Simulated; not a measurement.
# LaP: crystal structure

LaP (space group F4̄3m, No. 216), with a = 6.625 Å. The picture shows the structure after relaxing cell and atoms with PBE.

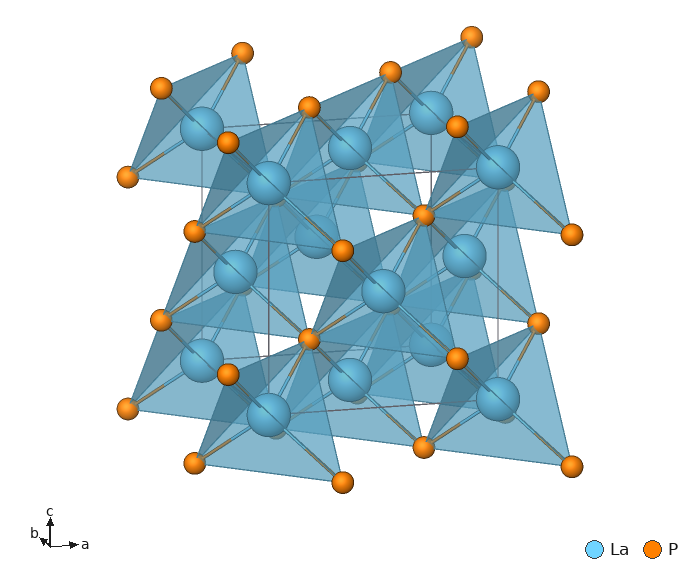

The La atoms sit inside the shaded polyhedra. The frame is the conventional cell. Atoms beyond the cell are drawn where they complete the neighbours of those inside.

Each La has four P neighbours, 2.87 Å away, at the corners of a regular tetrahedron. The LaP₄ tetrahedra share corners with one another. Each P is bound to four La. The bonds link all atoms into one three-dimensional net.

With 4 formula units in a cell of 290.7 Å³ the density is 3.88 g/cm³. The structure was constructed for the calculation and doesn't come from an experiment.

Cost of the run (cell relaxation, PBE, LaP, 2 atoms, k-mesh 8×8×8, cutoff 420 eV): 4.1 s of wall time on 2 threads of Arm Neoverse V2, shared host.
